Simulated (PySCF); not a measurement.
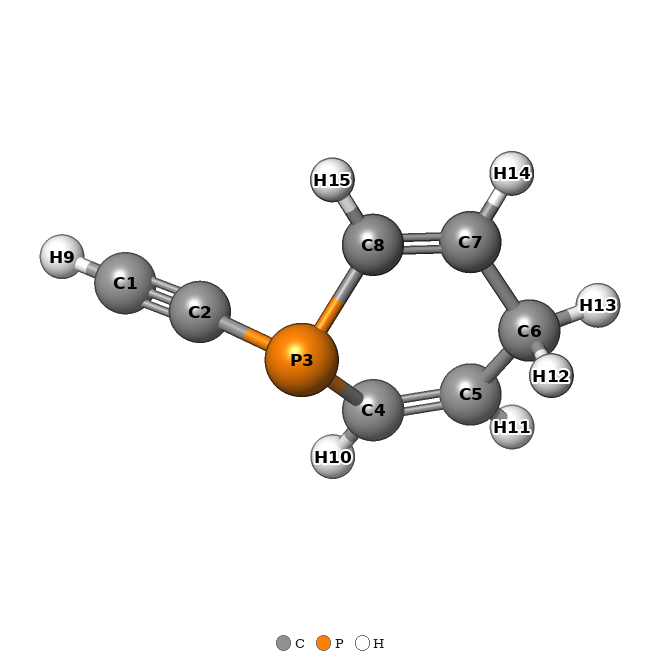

Computed geometry: GFN2-xTB optimisation. No frequency run is at hand to confirm it as a minimum. Properties computed with B3LYP/pcJ-1 indirect spin-spin coupling, non-relativistic, gas phase (PySCF 2.14.0). Isotopes: 13C, 1H, 31P.

Give the spin–spin coupling constants of these pairs, with the number of bonds between them: C2/P3, C1/P3, P3/H10, P3/H9.

```tsv
pair	bonds apart	J (Hz)
C2, P3	1	−38.6
C1, P3	2	−1.3
P3, H10	2	27.6
P3, H9	3	−1.9
```

The geometry is semi-empirical. Around P such bond lengths and angles can be off by a tenth of an ångström or more and by several degrees, and values that hang on the shape move with them.

Cost: the B3LYP/pcJ-1 indirect spin-spin coupling run behind this (15 atoms in its input) took 73 s (wall time) on one thread (processor not recorded).
